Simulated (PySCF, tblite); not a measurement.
# IBr: electronic excitations, part 2 of 3

tblite 0.8.0 and PySCF 2.14.0. Atoms count from 0. The steps go on from the part before.

### Step 12. Single point (IBr): wB97X-D3(BJ)/ma-def2-TZVP

Geometry: PBE0-D3(BJ)/ma-def2-SVP, that of another charge or spin state.

What the job is given:

```
{"job": {"kind": "sp", "xc": "wB97X", "basis": "ma-def2-TZVP", "d3": "d3bj", "grid": 2}, "charge": 0, "multiplicity": 1}
Br     1.207282    -0.019891    -0.001393
I     -1.196260     0.024948    -0.055206
```

The program printed:

```text
coarse grid: 15360 points
cycle   1  E = -2870.1612785926  dE = -4.159e+01  |g| = 3.213e+00  |ddm| = 1.895e+01
cycle   2  E = -2868.9625187686  dE =  1.199e+00  |g| = 3.293e+00  |ddm| = 1.118e+01
cycle   3  E = -2871.7058936704  dE = -2.743e+00  |g| = 6.549e-01  |ddm| = 9.242e+00
cycle   4  E = -2871.8594216894  dE = -1.535e-01  |g| = 2.476e-01  |ddm| = 1.041e+00
cycle   5  E = -2871.8702036152  dE = -1.078e-02  |g| = 8.610e-02  |ddm| = 2.353e-01
cycle   6  E = -2871.8716964151  dE = -1.493e-03  |g| = 2.142e-02  |ddm| = 8.530e-02
cycle   7  E = -2871.8718557943  dE = -1.594e-04  |g| = 7.328e-03  |ddm| = 3.713e-02
cycle   8  E = -2871.8718731107  dE = -1.732e-05  |g| = 2.951e-03  |ddm| = 9.435e-03
cycle   9  E = -2871.8718764845  dE = -3.374e-06  |g| = 5.240e-04  |ddm| = 4.816e-03
final grid: 27120 points
cycle  10  E = -2871.8718670440  dE = -2.873e-07  |g| = 2.492e-04  |ddm| = 1.227e-03
cycle  11  E = -2871.8718670950  dE = -5.104e-08  |g| = 1.185e-04  |ddm| = 5.355e-04
cycle  12  E = -2871.8718671048  dE = -9.819e-09  |g| = 7.455e-05  |ddm| = 2.414e-04
converged SCF energy = -2871.8718671048
```

Run time: 1.7 s. Hardware: 1 thread of Arm Neoverse V2, shared host.

### Step 13. Single point (IBr+ (doublet), Br[I+]): wB97X-D3(BJ)/ma-def2-TZVP

Geometry: PBE0-D3(BJ)/ma-def2-SVP.

What the job is given:

```
{"job": {"kind": "sp", "xc": "wB97X", "basis": "ma-def2-TZVP", "d3": "d3bj", "grid": 2}, "charge": 1, "multiplicity": 2}
Br     1.207282    -0.019891    -0.001393
I     -1.196260     0.024948    -0.055206
```

The program printed:

```text
final grid: 27120 points
cycle   1  E = -2871.4974332193  dE = -2.007e-02  |g| = 1.099e-01  |ddm| = 4.564e-01
cycle   2  E = -2871.4994662686  dE = -2.033e-03  |g| = 7.758e-02  |ddm| = 1.995e-01
cycle   3  E = -2871.5011723210  dE = -1.706e-03  |g| = 9.107e-03  |ddm| = 7.305e-02
cycle   4  E = -2871.5012195472  dE = -4.723e-05  |g| = 4.936e-03  |ddm| = 1.213e-02
cycle   5  E = -2871.5012435656  dE = -2.402e-05  |g| = 1.909e-03  |ddm| = 7.593e-03
cycle   6  E = -2871.5012548576  dE = -1.129e-05  |g| = 1.389e-03  |ddm| = 5.233e-03
cycle   7  E = -2871.5012646224  dE = -9.765e-06  |g| = 8.465e-04  |ddm| = 6.043e-03
cycle   8  E = -2871.5012717297  dE = -7.107e-06  |g| = 4.332e-04  |ddm| = 8.168e-03
cycle   9  E = -2871.5012726360  dE = -9.063e-07  |g| = 5.389e-05  |ddm| = 3.804e-03
cycle  10  E = -2871.5012726424  dE = -6.344e-09  |g| = 1.647e-05  |ddm| = 1.928e-04
converged SCF energy = -2871.5012726424
```

It took 2.5 s on 1 thread of Arm Neoverse V2, shared host.

### Step 14. Single point (IBr− (doublet)): wB97X-D3(BJ)/ma-def2-TZVP

Geometry: PBE0-D3(BJ)/ma-def2-SVP, that of another charge or spin state.

What the job is given:

```
{"job": {"kind": "sp", "xc": "wB97X", "basis": "ma-def2-TZVP", "d3": "d3bj", "grid": 2}, "charge": -1, "multiplicity": 2}
Br     1.248905    -0.012382     0.002196
I     -1.243397     0.014902    -0.030498
```

The program printed:

```text
final grid: 27120 points
cycle   1  E = -2871.9285124204  dE = -1.964e-02  |g| = 1.474e-01  |ddm| = 5.643e-01
cycle   2  E = -2871.9316356901  dE = -3.123e-03  |g| = 1.284e-01  |ddm| = 3.851e-01
cycle   3  E = -2871.9356882774  dE = -4.053e-03  |g| = 1.077e-02  |ddm| = 9.949e-02
cycle   4  E = -2871.9357453838  dE = -5.711e-05  |g| = 3.505e-03  |ddm| = 2.517e-02
cycle   5  E = -2871.9357653833  dE = -2.000e-05  |g| = 1.140e-03  |ddm| = 2.521e-02
cycle   6  E = -2871.9357700565  dE = -4.673e-06  |g| = 3.816e-04  |ddm| = 1.483e-02
cycle   7  E = -2871.9357706781  dE = -6.216e-07  |g| = 1.412e-04  |ddm| = 4.776e-03
cycle   8  E = -2871.9357707230  dE = -4.492e-08  |g| = 5.814e-05  |ddm| = 1.092e-03
cycle   9  E = -2871.9357707260  dE = -2.974e-09  |g| = 9.116e-06  |ddm| = 2.928e-04
converged SCF energy = -2871.9357707260
```

Wall time 2.3 s (1 thread of Arm Neoverse V2, shared host).

### Step 15. Relaxing the molecule with GFN2-xTB

This step treats IBr− (doublet), labelled `[Br].[I-]` (the label fixes atoms and charge, not where charge and spin sit).

What the job is given:

```
{"job": {"kind": "relax", "xc": "GFN2-xTB", "basis": "xTB"}, "charge": -1, "multiplicity": 2}
Br     1.265100    -0.018500    -0.003100
I     -1.254100     0.023600    -0.053500
```

The program printed:

```text
step      E/eV     max force
  0    -220.98612    5.113
  1    -221.58152    3.165
  2    -222.07659    1.202
  3    -222.19679    0.501
  4    -222.23071    0.171
  5    -222.23643    0.045
  6    -222.23692    0.007
```

Relaxation path:

| step | energy from step 0 (eV) | largest force (eV/Å) |
| --- | --- | --- |
| 0 | 0.0000 | 5.1127 |
| 1 | -0.5954 | 3.1651 |
| 2 | -1.0905 | 1.2024 |
| 3 | -1.2107 | 0.5012 |
| 4 | -1.2446 | 0.1711 |
| 5 | -1.2503 | 0.0450 |
| 6 | -1.2508 | 0.0070 |

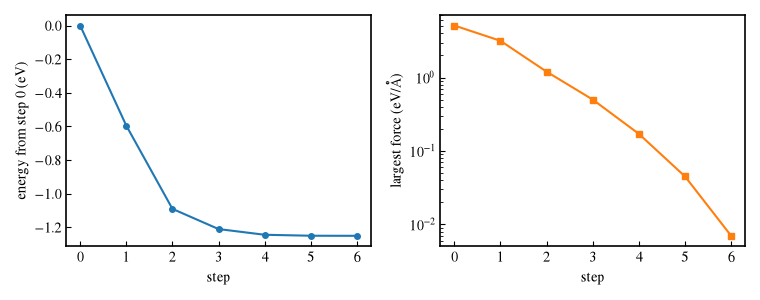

Energy and largest force along the relaxation.

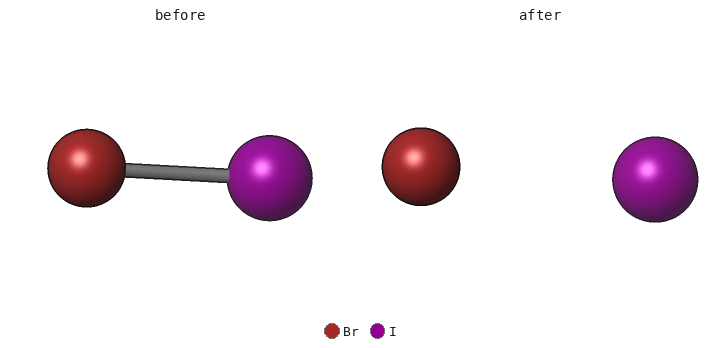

The geometry before (left) and after (right).

The bond:

| bond | before (Å) | after (Å) | change (Å) |
| --- | --- | --- | --- |
| Br0–I1 | 2.520 | 3.226 | +0.706 |

The end geometry stands in the next job.

### Step 16. Infrared spectrum with GFN2-xTB

What the job is given:

```
{"job": {"kind": "ir", "xc": "GFN2-xTB", "basis": "xTB"}, "charge": -1, "multiplicity": 2}
Br     1.618202    -0.024393     0.003981
I     -1.607180     0.029450    -0.060580
```

The program printed:

```text
mode    cm-1     km/mol
  1     103.1      1.37
ZPE 0.617  H(298)-E 11.206  G(298)-E -70.813 kJ/mol  S 275.09 J/(mol K)
```

Which atoms move in the most intense modes:

| cm⁻¹ | km/mol | atoms |
| --- | --- | --- |
| 103 | 1.4 | Br0 62 %, I1 38 % |

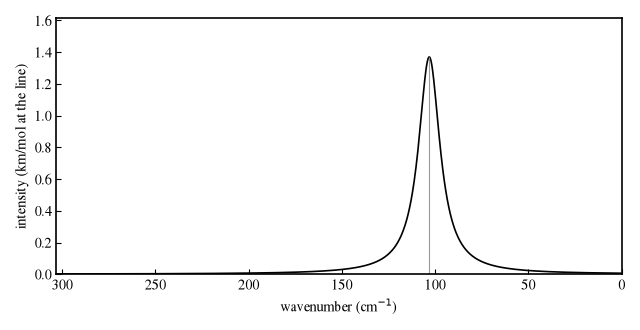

The infrared spectrum from these modes, unscaled. Lines are broadened to a width of 14 cm⁻¹ (Lorentzian).

### Step 17. Optimising the geometry at PBE0-D3(BJ)/ma-def2-SVP

This step treats IBr− (doublet), labelled `[Br].[I-]` (the label fixes atoms and charge, not where charge and spin sit).

What the job is given:

```
{"job": {"xc": "PBE0", "basis": "ma-def2-SVP", "d3": "d3bj", "grid": 1, "kind": "geom"}, "charge": -1, "multiplicity": 2}
Br     1.248905    -0.012382     0.002196
I     -1.243397     0.014902    -0.030498
```

The program printed:

```text
step   0  E = -2871.33286101  max force = 0.092058
step   1  E = -2871.35700259  max force = 0.041050
step   2  E = -2871.36553092  max force = 0.017451
step   3  E = -2871.36808273  max force = 0.006417
step   4  E = -2871.36857947  max force = 0.001854
step   5  E = -2871.36862405  max force = 0.000285
step   6  E = -2871.36862364  max force = 0.000048
optimisation converged
```

It took 15 s on 1 thread of Arm Neoverse V2, shared host.

The steps of the relaxation:

| step | energy from step 0 (eV) | largest force component (eV/Å) |
| --- | --- | --- |
| 0 | 0.0000 | 4.7338 |
| 1 | -0.6569 | 2.1109 |
| 2 | -0.8890 | 0.8974 |
| 3 | -0.9584 | 0.3300 |
| 4 | -0.9719 | 0.0953 |
| 5 | -0.9732 | 0.0147 |
| 6 | -0.9732 | 0.0025 |

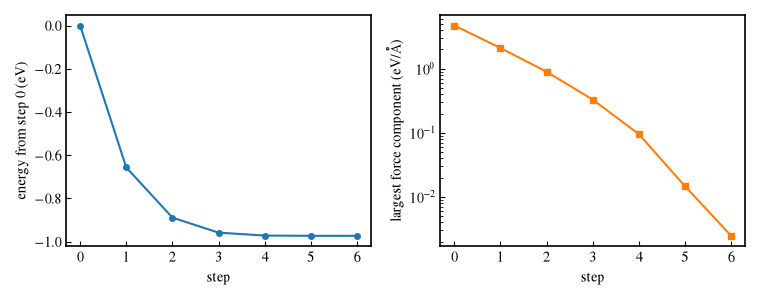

Energy and largest force along the relaxation.

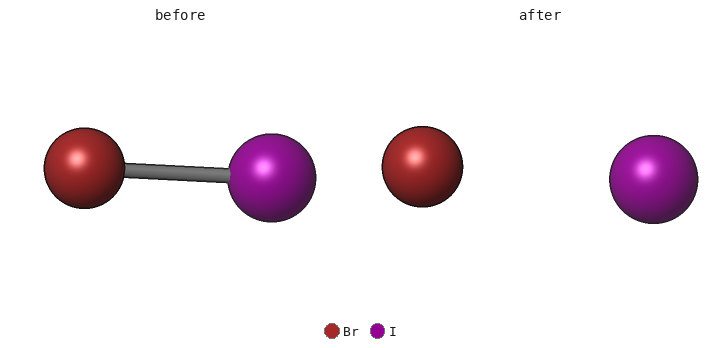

Before and after, at one scale.

The bond:

| bond | before (Å) | after (Å) | change (Å) |
| --- | --- | --- | --- |
| Br0–I1 | 2.493 | 3.076 | +0.583 |

The final coordinates are the input of the step that follows.

| at the end point | value |
| --- | --- |
| point group (found at 0.08 Å tolerance) | Cinfv |
| rotational constants (GHz, main isotopes) | 1.098, 1.098 |
| ⟨S²⟩ | 0.753 |

### Step 18. Harmonic vibrations (IBr− (doublet), [Br].[I-]): PBE0-D3(BJ)/ma-def2-SVP

What the job is given:

```
{"job": {"xc": "PBE0", "basis": "ma-def2-SVP", "d3": "d3bj", "grid": 2, "kind": "hessian"}, "charge": -1, "multiplicity": 2}
Br     1.540098    -0.021566     0.013008
I     -1.534590     0.024086    -0.041310
```

The program printed:

```text
coarse grid: 15360 points
cycle   1  E = -2869.5417853757  dE = -3.081e+01  |g| = 2.108e+00  |ddm| = 6.139e+00
cycle   2  E = -2865.6068612094  dE =  3.935e+00  |g| = 2.227e+00  |ddm| = 7.060e+00
cycle   3  E = -2869.5870866548  dE = -3.980e+00  |g| = 1.229e+00  |ddm| = 6.346e+00
cycle   4  E = -2871.2251252061  dE = -1.638e+00  |g| = 4.636e-01  |ddm| = 3.257e+00
cycle   5  E = -2871.3537279644  dE = -1.286e-01  |g| = 1.912e-01  |ddm| = 1.025e+00
cycle   6  E = -2871.3671136297  dE = -1.339e-02  |g| = 4.386e-02  |ddm| = 2.179e-01
cycle   7  E = -2871.3684860169  dE = -1.372e-03  |g| = 1.135e-02  |ddm| = 7.136e-02
cycle   8  E = -2871.3686027790  dE = -1.168e-04  |g| = 4.999e-03  |ddm| = 2.675e-02
cycle   9  E = -2871.3686208405  dE = -1.806e-05  |g| = 1.715e-03  |ddm| = 1.052e-02
cycle  10  E = -2871.3686235254  dE = -2.685e-06  |g| = 3.627e-04  |ddm| = 4.437e-03
final grid: 27120 points
cycle  11  E = -2871.3686577495  dE =  7.393e-08  |g| = 5.030e-04  |ddm| = 1.526e-03
cycle  12  E = -2871.3686575363  dE =  2.132e-07  |g| = 7.690e-04  |ddm| = 2.041e-03
cycle  13  E = -2871.3686579428  dE = -4.065e-07  |g| = 5.457e-05  |ddm| = 1.177e-03
cycle  14  E = -2871.3686579439  dE = -1.096e-09  |g| = 5.673e-06  |ddm| = 6.569e-05
cycle  15  E = -2871.3686579439  dE = -2.819e-11  |g| = 2.262e-06  |ddm| = 1.202e-05
converged SCF energy = -2871.3686579439

mode    cm-1
  1     121.2
ZPE 0.725  H(298)-E 11.226  G(298)-E -70.334 kJ/mol  S 273.55 J/(mol K)
```

It took 18 s on 1 thread of Arm Neoverse V2, shared host; peak memory 0.74 GiB.

Zero-point energy 0.72 kJ/mol (xTB gave 0.62).

### Step 19. Single point (IBr): wB97X-D3(BJ)/ma-def2-TZVP

Geometry: PBE0-D3(BJ)/ma-def2-SVP, that of another charge or spin state.

What the job is given:

```
{"job": {"kind": "sp", "xc": "wB97X", "basis": "ma-def2-TZVP", "d3": "d3bj", "grid": 2}, "charge": 0, "multiplicity": 1}
Br     1.540098    -0.021566     0.013008
I     -1.534590     0.024086    -0.041310
```

The program printed:

```text
coarse grid: 15360 points
cycle   1  E = -2869.8590209781  dE = -4.162e+01  |g| = 3.210e+00  |ddm| = 1.887e+01
cycle   2  E = -2866.4480937772  dE =  3.411e+00  |g| = 3.628e+00  |ddm| = 9.360e+00
cycle   3  E = -2871.1754209188  dE = -4.727e+00  |g| = 1.008e+00  |ddm| = 7.005e+00
cycle   4  E = -2871.4953642060  dE = -3.199e-01  |g| = 9.057e-01  |ddm| = 2.701e+00
cycle   5  E = -2871.6875925310  dE = -1.922e-01  |g| = 4.417e-01  |ddm| = 6.454e-01
cycle   6  E = -2871.7920435443  dE = -1.045e-01  |g| = 1.743e-01  |ddm| = 5.404e-01
cycle   7  E = -2871.8158515168  dE = -2.381e-02  |g| = 7.304e-02  |ddm| = 3.947e-01
cycle   8  E = -2871.8175479468  dE = -1.696e-03  |g| = 3.463e-02  |ddm| = 1.062e-01
cycle   9  E = -2871.8179725735  dE = -4.246e-04  |g| = 1.420e-02  |ddm| = 5.012e-02
cycle  10  E = -2871.8180853217  dE = -1.127e-04  |g| = 3.043e-03  |ddm| = 3.537e-02
cycle  11  E = -2871.8180932271  dE = -7.905e-06  |g| = 6.335e-04  |ddm| = 7.957e-03
final grid: 27120 points
cycle  12  E = -2871.8181524971  dE = -1.011e-07  |g| = 6.888e-04  |ddm| = 1.870e-03
cycle  13  E = -2871.8181524924  dE =  4.672e-09  |g| = 7.818e-04  |ddm| = 1.414e-03
cycle  14  E = -2871.8181526153  dE = -1.229e-07  |g| = 4.015e-05  |ddm| = 7.283e-04
cycle  15  E = -2871.8181526165  dE = -1.208e-09  |g| = 2.605e-05  |ddm| = 8.994e-05
converged SCF energy = -2871.8181526165
```

Run time: 1.8 s. Hardware: 1 thread of Arm Neoverse V2, shared host.

### Step 20. Single point (IBr− (doublet), [Br].[I-]): wB97X-D3(BJ)/ma-def2-TZVP

Geometry: PBE0-D3(BJ)/ma-def2-SVP.

What the job is given:

```
{"job": {"kind": "sp", "xc": "wB97X", "basis": "ma-def2-TZVP", "d3": "d3bj", "grid": 2}, "charge": -1, "multiplicity": 2}
Br     1.540098    -0.021566     0.013008
I     -1.534590     0.024086    -0.041310
```

The program printed:

```text
final grid: 27120 points
cycle   1  E = -2871.9594381709  dE = -2.283e-02  |g| = 1.368e-01  |ddm| = 4.678e-01
cycle   2  E = -2871.9624546136  dE = -3.016e-03  |g| = 1.096e-01  |ddm| = 2.356e-01
cycle   3  E = -2871.9650283006  dE = -2.574e-03  |g| = 9.183e-03  |ddm| = 7.074e-02
cycle   4  E = -2871.9650650643  dE = -3.676e-05  |g| = 3.311e-03  |ddm| = 1.253e-02
cycle   5  E = -2871.9650738816  dE = -8.817e-06  |g| = 8.660e-04  |ddm| = 8.309e-03
cycle   6  E = -2871.9650749367  dE = -1.055e-06  |g| = 2.405e-04  |ddm| = 3.138e-03
cycle   7  E = -2871.9650750744  dE = -1.377e-07  |g| = 1.052e-04  |ddm| = 8.140e-04
cycle   8  E = -2871.9650751341  dE = -5.970e-08  |g| = 5.515e-05  |ddm| = 6.007e-04
cycle   9  E = -2871.9650751447  dE = -1.057e-08  |g| = 2.754e-05  |ddm| = 2.315e-04
cycle  10  E = -2871.9650751476  dE = -2.973e-09  |g| = 1.123e-05  |ddm| = 1.416e-04
converged SCF energy = -2871.9650751476
```

It took 2.4 s on 1 thread of Arm Neoverse V2, shared host.

(Continued in part 3 of 3.)
